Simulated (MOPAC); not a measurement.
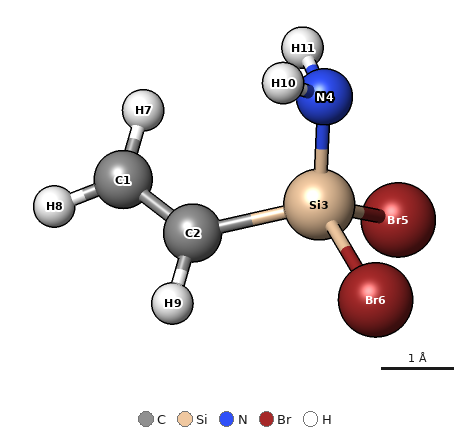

**Figure 1.** The structure (ball-and-stick view, seen at a tilt; atoms are numbered from 1 in the order of the input). Bond lengths as drawn: Br–Si 2.18 to 2.22 Å, C–C 1.36 Å, C–H 1.05 to 1.11 Å, C–Si 1.84 Å, H–N 1.02 to 1.04 Å and N–Si 1.61 Å.

## Single-point calculation, with input and output: C$_{2}$H$_{5}$Br$_{2}$NSi

The run: single-point calculation of C$_{2}$H$_{5}$Br$_{2}$NSi. Method and program: PM6-D3H4, closed shell, dispersion D3H4, COSMO solvent ethanol (MOPAC 23.2.5).

The run did not end well. The geometry: force field.

### Input (run.mop)
```
PM6-D3H4 1SCF PL EPS=24.9 ITRY=1 SCFCRT=0.01 AUX(PRECISION=6) THREADS=1
C2H5Br2NSi charge 0

C     0.000000  0    0.000000  0    0.000000  0   0   0   0
C     1.364672  1    0.000000  0    0.000000  0   1   0   0
Si    1.844681  1  129.432320  1    0.000000  0   2   1   0
N     1.612380  1  107.399830  1   44.476760  1   3   2   1
Br    2.180740  1  111.396220  1  120.223060  1   3   4   2
Br    2.224280  1  107.638870  1 -116.978600  1   3   4   2
H     1.094577  1  118.158360  1    3.015140  1   1   2   3
H     1.049931  1  120.251800  1 -173.570990  1   1   7   2
H     1.108893  1  117.969960  1   -5.706990  1   2   1   8
H     1.018836  1  115.343960  1   53.594100  1   4   3   2
H     1.041177  1  104.985620  1  123.548950  1   4  10   3
```

Launched with:
```bash
mopac run.mop
```

### Output
```
MOPAC v23.2.5
PM6-D3H4 CALCULATION RESULTS

 *  PM6-D3H4   - CORRECT DISPERSION AND HYDROGEN BOND TERMS USING THE D3H4 METHOD
 *  EPS=24.9   - USE COSMO IMPLICIT SOLVATION MODEL
 *  1SCF       - DO 1 SCF AND THEN STOP
 *  THREADS=1  - MULTI-THREADING NOT USED
 *  SCFCRT     - DEFAULT SCF CRITERION REPLACED BY   0.100E-01
 *  ITRY=      - DO A MAXIMUM OF     1 ITERATIONS FOR SCF
 *  AUX        - OUTPUT AUXILIARY INFORMATION
 *  PL         - MONITOR CONVERGENCE IN DENSITY MATRIX
PM6-D3H4 1SCF PL EPS=24.9 ITRY=1 SCFCRT=0.01 AUX(PRECISION=6) THREADS=1
 C2H5Br2NSi charge 0

  ATOM    CHEMICAL      BOND LENGTH      BOND ANGLE     TWIST ANGLE
 NUMBER    SYMBOL       (ANGSTROMS)      (DEGREES)       (DEGREES)
   (I)                     NA:I           NB:NA:I       NC:NB:NA:I       NA    NB    NC
     1       C          0.00000000       0.0000000       0.0000000        0     0     0
     2       C          1.36467200  *    0.0000000       0.0000000        1     0     0
     3      Si          1.84468100  *  129.4323200  *    0.0000000        2     1     0
     4       N          1.61238000  *  107.3998300  *   44.4767600  *     3     2     1
     5      Br          2.18074000  *  111.3962200  *  120.2230600  *     3     4     2
     6      Br          2.22428000  *  107.6388700  * -116.9786000  *     3     4     2
     7       H          1.09457700  *  118.1583600  *    3.0151400  *     1     2     3
     8       H          1.04993100  *  120.2518000  * -173.5709900  *     1     7     2
     9       H          1.10889300  *  117.9699600  *   -5.7069900  *     2     1     8
    10       H          1.01883600  *  115.3439600  *   53.5941000  *     4     3     2
    11       H          1.04117700  *  104.9856200  *  123.5489500  *     4    10     3

          CARTESIAN COORDINATES

    NO.       ATOM           X           Y           Z

     1         C          0.0000      0.0000      0.0000
     2         C          1.3647      0.0000      0.0000
     3        Si          2.5364      1.4248      0.0000
     4         N          1.9947      2.4945      1.0780
     5        Br          2.6421      2.2925     -1.9979
     6        Br          4.5263      0.7154      0.6958
     7         H         -0.5165      0.9637     -0.0508
     8         H         -0.5450     -0.8958     -0.0545
     9         H          1.8848     -0.9786      0.0380
    10         H          1.8279      2.1254      2.0128
    11         H          1.0859      2.9111      0.7869

           Empirical Formula: C2 H5 N Si Br2  =    11 atoms

      MOLECULAR POINT GROUP   :   C1

      RHF CALCULATION, NO. OF DOUBLY OCCUPIED LEVELS = 18

  SCF CRITERION =    0.1000E-01

          """""""""""""UNABLE TO ACHIEVE SELF-CONSISTENCE

          DELTAE=   0.0000E+00     DELTAP=   0.1000E+01

 -------------------------------------------------------------------------------
 PM6-D3H4 1SCF PL EPS=24.9 ITRY=1 SCFCRT=0.01 AUX(PRECISION=6) THREADS=1
 C2H5Br2NSi charge 0

     A FAILURE HAS OCCURRED, TREAT RESULTS WITH CAUTION!!
      ++++----**** FAILED TO ACHIEVE SCF. ****----++++

                              PM6-D3H4 CALCULATION

 FOR SOME REASON THE SCF CALCULATION FAILED.

 THE RESULTS WOULD BE MEANINGLESS, SO WILL NOT BE PRINTED.
 TRY TO FIND THE REASON FOR THE FAILURE BY USING 'PL'.

 CHECK YOUR GEOMETRY AND ALSO TRY USING SHIFT OR PULAY.

 CLOSED-SHELL ORGANIC MOLECULES SHOULD HAVE GOOD SCF CONVERGENCE,
 CHECK THEIR TOTAL CHARGE WITH THE 'LEWIS' KEYWORD,
 AND CHECK THEIR PROTONATION WITH THE 'ADD-H' KEYWORD.

  ATOM    CHEMICAL      BOND LENGTH      BOND ANGLE     TWIST ANGLE
 NUMBER    SYMBOL       (ANGSTROMS)      (DEGREES)       (DEGREES)
   (I)                     NA:I           NB:NA:I       NC:NB:NA:I       NA    NB    NC
     1       C          0.00000000       0.0000000       0.0000000        0     0     0
     2       C          1.36467200  *    0.0000000       0.0000000        1     0     0
     3      Si          1.84468100  *  129.4323200  *    0.0000000        2     1     0
     4       N          1.61238000  *  107.3998300  *   44.4767600  *     3     2     1
     5      Br          2.18074000  *  111.3962200  *  120.2230600  *     3     4     2
     6      Br          2.22428000  *  107.6388700  * -116.9786000  *     3     4     2
     7       H          1.09457700  *  118.1583600  *    3.0151400  *     1     2     3
     8       H          1.04993100  *  120.2518000  * -173.5709900  *     1     7     2
     9       H          1.10889300  *  117.9699600  *   -5.7069900  *     2     1     8
    10       H          1.01883600  *  115.3439600  *   53.5941000  *     4     3     2
    11       H          1.04117700  *  104.9856200  *  123.5489500  *     4    10     3

          THE SCF CALCULATION FAILED.

          UNABLE TO ACHIEVE SELF-CONSISTENCE

 *                                                                            *
 *     Error and normal termination messages reported in this calculation     *
 *                                                                            *
 * THE SCF CALCULATION FAILED.                                                *
 * UNABLE TO ACHIEVE SELF-CONSISTENCE                                         *
 * JOB ENDED NORMALLY                                                         *
 *                                                                            *

 TOTAL JOB TIME:             0.02 SECONDS

 == MOPAC DONE ==
```

### What the run reported

| quantity | value |
| --- | --- |
| outcome | not converged |
| basis functions | 44 |
| hardware | 1 thread of Arm Neoverse N1, 90 GiB of memory available, shared host |
| peak memory | 0.12 GiB |

### What went wrong

Some settings of this run were drawn to be unusual or wrong. The run did not converge. Its last values are not results. Notes on the run: THE SCF CALCULATION FAILED; UNABLE TO ACHIEVE SELF-CONSISTENCE; A FAILURE HAS OCCURRED, TREAT RESULTS WITH CAUTION!!.
